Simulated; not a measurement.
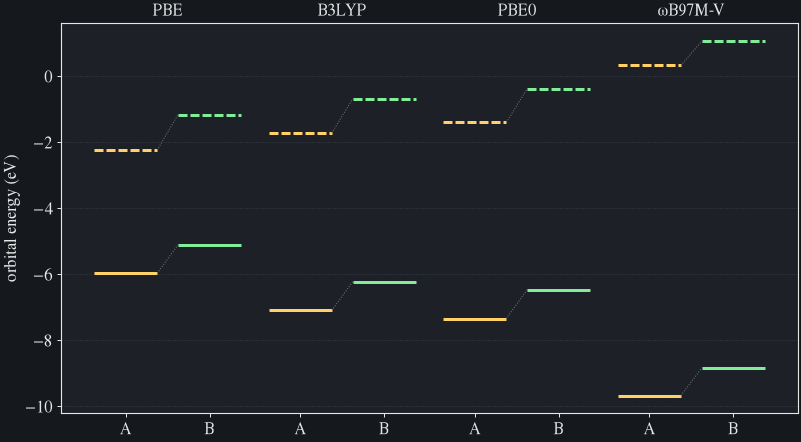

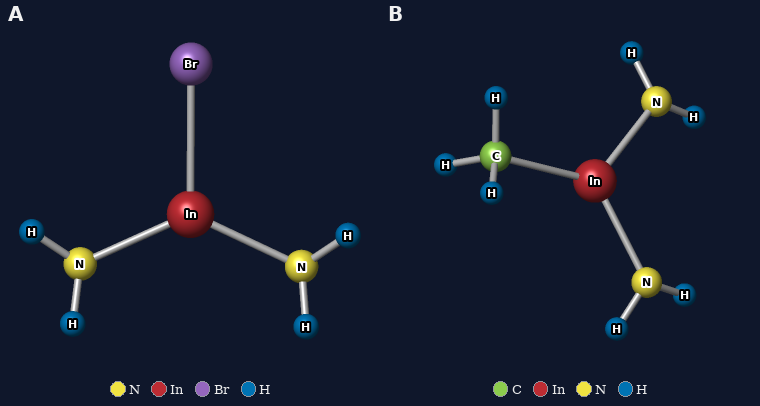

One change: A, InN₂H₄Br (SMILES [NH2][In]([NH2])[Br]), becomes B, CH₇InN₂ (SMILES [CH3][In]([NH2])[NH2]). Br on In is replaced by CH₃. HOMO (solid) and LUMO (dashed) computed in def2-TZVPP at PBE0-D4/def2-TZVP geometries, both minima by their frequencies, gas phase. Empty levels above zero depend strongly on the basis.

**What does the change do to HOMO and LUMO?**

PBE: the HOMO rises by 0.86 eV, the LUMO rises by 1.08 eV, and the separation goes from 3.73 to 3.95 eV. B3LYP: the HOMO rises by 0.87 eV, the LUMO rises by 1.03 eV, and the separation goes from 5.37 to 5.54 eV. PBE0: the HOMO rises by 0.87 eV, the LUMO rises by 1.03 eV, and the separation goes from 5.94 to 6.09 eV. ωB97M-V: the HOMO rises by 0.84 eV, the LUMO rises by 0.74 eV, and the separation goes from 10.00 to 9.90 eV.

**Do the functionals agree on the effect?**

They agree on the direction for both levels; the HOMO shift lies between 0.84 and 0.87 eV and the LUMO shift between 0.74 and 1.08 eV, while the separations themselves differ by up to 6.3 eV between functionals.

Caveats: core potentials past krypton; spin-orbit coupling is left out, and with In it can shift these values.
